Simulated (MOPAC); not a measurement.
**C4H5NS (4-methylthiazole): PM6-DH+**

Aim: the vertical ionisation energy of C4H5NS (4-methylthiazole) at PM6-DH+, from 2 runs. 

The calculation is run with MOPAC 23.2.5.

4 further runs of the same task are left out: 1 that didn't finish, 3 set aside as unsound or not needed.

## (1) The molecule

The species is C4H5NS (11 atoms), meant as a singlet with charge 0. As SMILES, `Cc1cscn1`. Geometry: optimised at PM6-DH+.

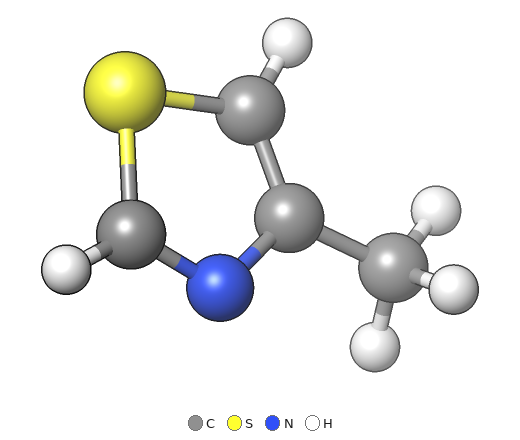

Viewed from a chosen angle; carbon grey, sulfur yellow, nitrogen blue, hydrogen white.

## (2) Vibrational wavenumbers at PM6-DH+

input.mop

```
PM6-DH+ THERMO(200,600,200) FORCE AUX(PRECISION=6) T=10M THREADS=1
C4H5NS charge 0
Cc1cscn1
C     -0.142043 1    -0.674808 1     1.521988 1
C      0.034718 1    -0.085667 1     0.174364 1
C      1.210834 1     0.127807 1    -0.492748 1
S      0.894656 1     0.847182 1    -2.037678 1
C     -0.848235 1     0.825980 1    -1.706198 1
N     -1.132790 1     0.319015 1    -0.533752 1
H      0.798694 1    -1.052562 1     1.941972 1
H     -0.862562 1    -1.509711 1     1.499240 1
H     -0.553259 1     0.068330 1     2.225581 1
H      2.210451 1    -0.093594 1    -0.165752 1
H     -1.565762 1     1.202007 1    -2.424997 1
```

On the command line:

```
$ mopac input.mop
```

input.out (excerpt; [...] marks lines left out):

```text
MOPAC v23.2.5
PM6-DH+ CALCULATION RESULTS
[...]
           Empirical Formula: C4 H5 N S  =    11 atoms
      MOLECULAR POINT GROUP   :   C1
[...]
 DIPOLE           X         Y         Z       TOTAL
 POINT-CHG.    -0.379     0.338    -0.010     0.508
 HYBRID         0.295     0.866    -0.004     0.914
 SUM           -0.084     1.204    -0.013     1.207
          GRADIENT NORM =   0.04524
[...]
          ZERO POINT ENERGY      47.673 KCAL/MOL
[...]
 FREQUENCY            69.00         C  1 -- H  9         +33.4% (761.6%)      0.1%
[...]
 FREQUENCY           205.39         C  1 -- C  2         +24.5% (229.0%)      0.0%
[...]
 FREQUENCY          2695.20         C  1 -- H  7         +61.4% ( 80.7%)     99.4%
[...]
 FREQUENCY          2739.75         C  5 -- H 11         +95.2% ( 99.5%)     99.9%
[...]
 FREQUENCY          2774.23         C  3 -- H 10         +83.2% ( 91.7%)    100.0%
[...]
 FREQUENCY          2784.67         C  1 -- H  7         +32.0% ( 54.9%)     96.2%
[...]
   TEMP. (K)   PARTITION FUNCTION   H.O.F.    ENTHALPY  HEAT CAPACITY ENTROPY
                                   KCAL/MOL   CAL/MOLE    CAL/K/MOL  CAL/K/MOL
 298.00  VIB.     0.1140D+02                  1921.1106    14.9032    11.2822
         ROT.     0.1511D+06                   888.2803     2.9808    26.6790
         INT.     0.1722D+07                  2809.3909    17.8840    37.9612
         TRA.     0.9545D+27                  1480.4672     4.9680    39.6903
         TOT.                       28.909    4289.8581    22.8520    77.6515
 200.00  VIB.     0.4161D+01                   766.4766     8.7349     6.6656
         ROT.     0.8305D+05                   596.1613     2.9808    25.4903
[...]
           FORCE CONSTANT IN CARTESIAN COORDINATES (Millidynes/A)
    ATOM   CHEMICAL       X               Y               Z
   NUMBER   SYMBOL  FORCE CONSTANT  FORCE CONSTANT  FORCE CONSTANT
      1       C        7.782702        6.483287        5.913953
      2       C       12.191542        9.345303        2.558334
      3       C        6.252118       10.785722        1.595148
      4       S        4.606021        3.696514        0.445112
      5       C       11.278766        5.466730        1.684096
      6       N       11.065061        6.707146        1.087557
      7       H        1.289645        3.538269        0.543486
      8       H        1.206533        1.635689        2.457014
      9       H        1.183857        1.033189        3.063605
     10       H        0.894531        4.079304        0.317646
[...]
 * JOB ENDED NORMALLY *
[...]
```

Run time: 0.48 s. Hardware: 1 thread of Arm Neoverse N1, shared host.

## (3) The doublet cation: a single-point energy at PM6-DH+

input.mop: that of step 2 with these lines changed.

```diff
@@ -1,4 +1,4 @@
-PM6-DH+ THERMO(200,600,200) FORCE AUX(PRECISION=6) T=10M THREADS=1
-C4H5NS charge 0
-Cc1cscn1
+PM6-DH+ UHF 1SCF DISP CHARGE=1 DOUBLET AUX(PRECISION=9) THREADS=1
+
+
 C     -0.142043 1    -0.674808 1     1.521988 1
```

On the command line:

```
$ mopac input.mop
```

input.out (excerpt; [...] marks lines left out):

```text
MOPAC v23.2.5
PM6-DH+ CALCULATION RESULTS
[...]
           Empirical Formula: C4 H5 N S  =    11 atoms
      MOLECULAR POINT GROUP   :   C1
[...]
     SCF FIELD WAS ACHIEVED
[...]
                              SUM =        235.08667 KCAL/MOL = FINAL HEAT OF FORMATION
          TOTAL ENERGY            =       -902.22947 EV
          ELECTRONIC ENERGY       =      -3492.10565 EV
          CORE-CORE REPULSION     =       2589.87618 EV
          COSMO AREA              =        129.49 SQUARE ANGSTROMS
          COSMO VOLUME            =        119.62 CUBIC ANGSTROMS
          IONIZATION POTENTIAL    =         15.384971 EV
          ALPHA SOMO LUMO (EV)    =        -15.385 -6.317
          BETA  SOMO LUMO (EV)    =        -15.589 -8.582
          NO. OF ALPHA ELECTRONS  =         16
          NO. OF BETA  ELECTRONS  =         15
          MOLECULAR WEIGHT        =         99.1502         POINT GROUP:  C1
[...]
              NET ATOMIC CHARGES AND DIPOLE CONTRIBUTIONS
  ATOM NO.   TYPE          CHARGE      No. of ELECS.   s-Pop       p-Pop       d-Pop
    1          C          -0.519207        4.5192     1.08960     3.42961
    2          C           0.405231        3.5948     1.12233     2.47244
    3          C          -0.476633        4.4766     1.15991     3.31672
    4          S           0.687668        5.3123     1.90369     3.23207     0.17658
    5          C          -0.078302        4.0783     1.18766     2.89064
    6          N          -0.206315        5.2063     1.71329     3.49302
    7          H           0.210332        0.7897     0.78967
    8          H           0.234881        0.7651     0.76512
    9          H           0.235829        0.7642     0.76417
   10          H           0.258482        0.7415     0.74152
   11          H           0.248032        0.7520     0.75197
 DIPOLE           X         Y         Z       TOTAL
 POINT-CHG.     1.362     0.445    -1.139     1.830
 HYBRID         0.805     0.172    -0.506     0.966
 SUM            2.167     0.616    -1.645     2.789
[...]
                    (S**2)  =    0.799004
[...]
 * JOB ENDED NORMALLY *
[...]
```

Run time: 0.06 s. Hardware: 1 thread of Arm Neoverse N1, shared host.

## (4) Summary of results

At PM6-DH+:

```
                                          quantity           value
                 run 2, PM6-DH+: heat of formation   28.9 kcal/mol
        run 2, PM6-DH+: lowest harmonic wavenumber         69 cm⁻¹
       run 2, PM6-DH+: highest harmonic wavenumber       2785 cm⁻¹
                 run 2, PM6-DH+: zero-point energy    199.5 kJ/mol
                      doublet cation: total energy    -33.15632 Eh
        doublet cation: HOMO energy (over α and β)       -15.38 eV
        doublet cation: LUMO energy (over α and β)        -8.58 eV
                 doublet cation: dispersion energy    -2.90 kJ/mol
                 doublet cation: heat of formation  235.1 kcal/mol
                              doublet cation: ⟨S²⟩           0.799
vertical ionisation energy (to the doublet cation)        8.941 eV
```

The vertical ionisation energy comes to 8.94 eV (863 kJ/mol). All 27 modes (run 2, PM6-DH+) are real, so the shape is a minimum at this level.
